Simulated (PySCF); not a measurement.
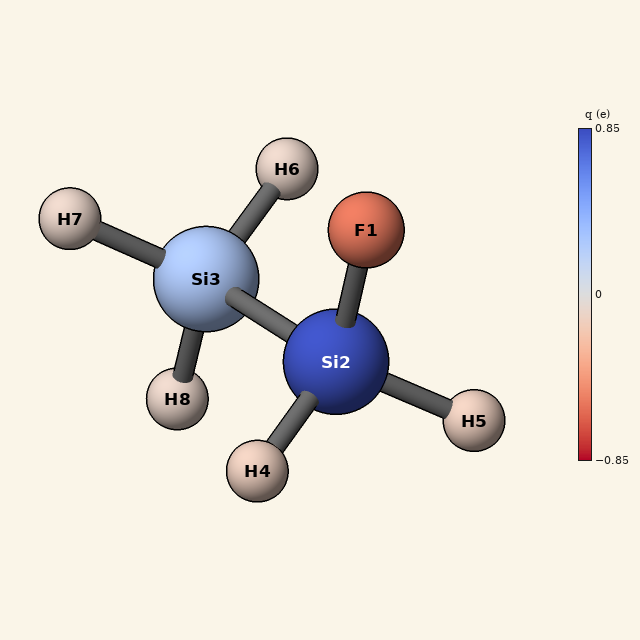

Atoms are coloured by their IAO charges. The computed structure is the end point of a PBE0-D3(BJ)/def2-SVP optimisation. No frequency run is at hand to confirm it as a minimum. Method: PBE0/cc-pVTZ, gas phase (PySCF 2.14.0).

Give the IAO charges atom by atom.

```tsv
atom	value (e)
F1	−0.54
Si2	0.81
Si3	0.25
H4	−0.13
H5	−0.13
H6	−0.09
H7	−0.09
H8	−0.09
```

Cost: the PBE0/cc-pVTZ NMR shielding run behind this (8 atoms in its input) took 8.9 s of wall time on one thread (processor not recorded).
